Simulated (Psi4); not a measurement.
**wB97X-V/def2-SVP (core potential) run of WCl4O (SMILES O=[W](Cl)(Cl)(Cl)Cl)**

Aim: the vertical ionisation energy of WCl4O at wB97X-V/def2-SVP (core potential), from 2 runs. 

Program for the calculation: Psi4 1.11.

2 further runs of the same task are left out: 2 set aside as unsound or not needed.

### 1 Starting point

WCl4O: 6 atoms, total charge 0, spin state singlet. SMILES: `O=[W](Cl)(Cl)(Cl)Cl`. The coordinates come from a PBE0-D4/def2-TZVP relaxation.

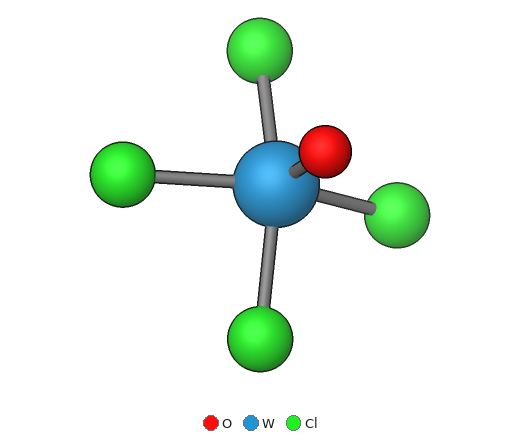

The structure, seen from a chosen angle (oxygen red, tungsten blue, chlorine green).

### 2 A single-point energy at wB97X-V/def2-SVP (core potential)

calc.inp

```
memory 2200 MB

molecule {
  0 1
  O     -0.010050    -1.747150     0.186510
  W     -0.000510    -0.089070     0.009510
  Cl     1.915280     0.567920     1.072290
  Cl    -1.910010     0.350500    -1.170330
  Cl     1.129180     0.249450    -1.950250
  Cl    -1.123900     0.668360     1.852270
  symmetry c1
  no_reorient
  no_com
}

set globals {
  puream true
  e_convergence 1e-09
  d_convergence 1e-08
  scf_type pk
  dft_radial_points 99
  dft_spherical_points 590
}

energy("wb97x-v/def2-SVP")
```

On the command line:

```sh
$ psi4 -n 1 calc.inp calc.out
```

calc.out:

```text
[...]
    !!!  WARNING: ECP capability is in beta. Please check occupations closely.  !!!
[...]
  Running in c1 symmetry.
[...]
  Nuclear repulsion =  611.276188558366357
[...]
  Multiplicity = 1
[...]
  Nalpha       = 45
  Nbeta        = 45
[...]
    Number of basis functions: 118
[...]
   @RKS iter   1: -1981.69243113822586   -3.11045e-01   9.96807e-03 DIIS/ADIIS
[...]
   @RKS iter  14: -1982.36355939974396   -4.72937e-11   8.40533e-09 DIIS
[...]
    Orbital Energies [Eh]
    ---------------------
    Doubly Occupied:
       1A   -101.523822     2A   -101.523806     3A   -101.523793
       4A   -101.523786     5A    -19.329846     6A     -9.589204
       7A     -9.589192     8A     -9.589185     9A     -9.589183
      10A     -7.347632    11A     -7.347610    12A     -7.347602
      13A     -7.347596    14A     -7.342766    15A     -7.342755
      16A     -7.342754    17A     -7.342751    18A     -7.342747
      19A     -7.342747    20A     -7.342743    21A     -7.342743
      22A     -3.288903    23A     -1.943392    24A     -1.923592
      25A     -1.923592    26A     -1.117337    27A     -0.994340
      28A     -0.968849    29A     -0.962504    30A     -0.962495
      31A     -0.596562    32A     -0.595303    33A     -0.595301
      34A     -0.573509    35A     -0.567626    36A     -0.555634
[...]
  @RKS Final Energy: -1982.36355939974396
   => Energetics <=
    Nuclear Repulsion Energy =            611.2761885583663570
    One-Electron Energy =               -3974.7833108139016076
    Two-Electron Energy =                1477.0964102430441471
    DFT Exchange-Correlation Energy =     -96.3085777881550911
    Empirical Dispersion Energy =           0.0000000000000000
    VV10 Nonlocal Energy =                  0.3557304009023332
    Total Energy =                      -1982.3635593997439628
[...]
 Multipole Moments:
 ------------------------------------------------------------------------------------
     Multipole            Electronic (a.u.)      Nuclear  (a.u.)        Total (a.u.)
 ------------------------------------------------------------------------------------
 L = 1.  Multiply by 2.5417464519 to convert [e a0] to [Debye]
 Dipole X            :         -0.1724403            0.1734958            0.0010554
 Dipole Y            :        -30.0426056           30.2199900            0.1773844
 Dipole Z            :          3.2070565           -3.2259893           -0.0189328
 Magnitude           :                                                    0.1783950
[...]
```

Wall time 1.7 min (1 thread of AMD EPYC 7R43 (Zen 3), shared host); peak memory 0.87 GiB.

### 3 The doublet cation

input.json

```json
{
  "schema_name": "qcschema_input",
  "schema_version": 1,
  "molecule": {
    "schema_name": "qcschema_molecule",
    "schema_version": 2,
    "symbols": ["O", "W", "Cl", "Cl", "Cl", "Cl"],
    "geometry": [-0.01899175, -3.301635, 0.35245282, -0.00096376, -0.16831791, 0.0179713, 3.61935465, 1.07321326, 2.02633443, -3.6093958, 0.66234901, -2.21160318, 2.13384095, 0.47139218, -3.68543837, -2.12386319, 1.26301735, 3.50028301],
    "molecular_charge": 1,
    "molecular_multiplicity": 2,
    "fix_symmetry": "c1"
  },
  "driver": "energy",
  "model": {
    "method": "wb97x-v",
    "basis": "def2-SVP"
  },
  "keywords": {
    "reference": "uks",
    "puream": true,
    "e_convergence": 1e-09,
    "d_convergence": 1e-08,
    "scf_type": "pk",
    "dft_radial_points": 99,
    "dft_spherical_points": 590,
    "maxiter": 100
  }
}
```

On the command line:

```sh
$ psi4 --qcschema input.json -n 1 --memory 2200MB
```

stdout:

```text
[...]
    !!!  WARNING: ECP capability is in beta. Please check occupations closely.  !!!
[...]
  Running in c1 symmetry.
[...]
  Nuclear repulsion =  611.276188651592065
[...]
  Multiplicity = 2
[...]
  Nalpha       = 45
  Nbeta        = 44
[...]
    Number of basis functions: 118
[...]
   @UKS iter   1: -1981.24975994117244    1.27905e-01   9.86738e-03 ADIIS/DIIS
[...]
   @UKS iter  32: -1981.94015476946720   -3.63798e-12   7.51458e-09 DIIS
[...]
   @S^2 Observed:                7.643812318E-01
[...]
    Orbital Energies [Eh]
    ---------------------
    Alpha Occupied:
       1A   -101.752136     2A   -101.752126     3A   -101.752070
       4A   -101.752055     5A    -19.525710     6A     -9.815658
       7A     -9.815647     8A     -9.815597     9A     -9.815580
      10A     -7.574772    11A     -7.574760    12A     -7.574704
      13A     -7.574686    14A     -7.572463    15A     -7.572443
      16A     -7.572400    17A     -7.572379    18A     -7.567252
      19A     -7.567251    20A     -7.567198    21A     -7.567183
      22A     -3.483118    23A     -2.137070    24A     -2.118925
      25A     -2.118925    26A     -1.306766    27A     -1.212931
      28A     -1.187994    29A     -1.182163    30A     -1.182154
      31A     -0.792860    32A     -0.788398    33A     -0.788397
      34A     -0.778850    35A     -0.771526    36A     -0.764947
[...]
  @UKS Final Energy: -1981.94015476946720
   => Energetics <=
    Nuclear Repulsion Energy =            611.2761886515920651
    One-Electron Energy =               -3955.6087779871922976
    Two-Electron Energy =                1458.1300768243095263
    DFT Exchange-Correlation Energy =     -96.0909611930026983
    Empirical Dispersion Energy =           0.0000000000000000
    VV10 Nonlocal Energy =                  0.3533189348262456
    Total Energy =                      -1981.9401547694671990
[...]
 Multipole Moments:
 ------------------------------------------------------------------------------------
     Multipole            Electronic (a.u.)      Nuclear  (a.u.)        Total (a.u.)
 ------------------------------------------------------------------------------------
 L = 1.  Multiply by 2.5417464519 to convert [e a0] to [Debye]
 Dipole X            :         -0.1120907            0.1162615            0.0041709
 Dipole Y            :        -19.6879705           20.2699372            0.5819667
 Dipole Z            :          2.1015138           -2.1639560           -0.0624421
 Magnitude           :                                                    0.5853218
[...]
```

The result, in JSON:

```text
{
 "driver": "energy",
 "model": {
  "method": "wb97x-v",
  "basis": "def2-SVP"
 },
 "success": true,
 "return_result": -1981.9401547694672,
 "properties": {
  "calcinfo_nbasis": 118,
  "calcinfo_nmo": 118,
  "calcinfo_nalpha": 45,
  "calcinfo_nbeta": 44,
  "calcinfo_natom": 6,
  "nuclear_repulsion_energy": 611.2761886515921,
  "return_energy": -1981.9401547694672,
  "scf_one_electron_energy": -3955.6087779871923,
  "scf_two_electron_energy": 1458.1300768243095,
  "scf_vv10_energy": 0.3533189348262456,
  "scf_xc_energy": -96.0909611930027,
  "scf_dipole_moment": [0.004170873001419828, 0.5819666910800123, -0.062442112042974784],
  "scf_total_energy": -1981.9401547694672,
  "scf_iterations": 32
 }
}
```

Wall time 3.9 min (1 thread of AMD EPYC 7R43 (Zen 3), shared host); peak memory 0.88 GiB.

### 4 What came out

At wB97X-V/def2-SVP (core potential):

| quantity | value |
| --- | --- |
| singlet WCl4O: total energy | -1982.36356 Eh |
| singlet WCl4O: dipole moment | 0.45 D |
| singlet WCl4O: HOMO energy | -11.33 eV |
| singlet WCl4O: LUMO energy | -3.13 eV |
| singlet WCl4O: HOMO–LUMO gap | 8.20 eV |
| doublet cation: total energy | -1981.94015 Eh |
| doublet cation: HOMO energy (highest over α and β) | -16.49 eV |
| doublet cation: LUMO energy (lowest over α and β) | -11.71 eV |
| doublet cation: ⟨S²⟩ | 0.764 |
| vertical ionisation energy (to the doublet cation) | 11.521 eV |

**Reading.** Removing an electron at fixed nuclei costs 11.52 eV (1112 kJ/mol). −ε(HOMO) before ionisation, 11.33 eV, is 0.19 eV below this ionisation energy.
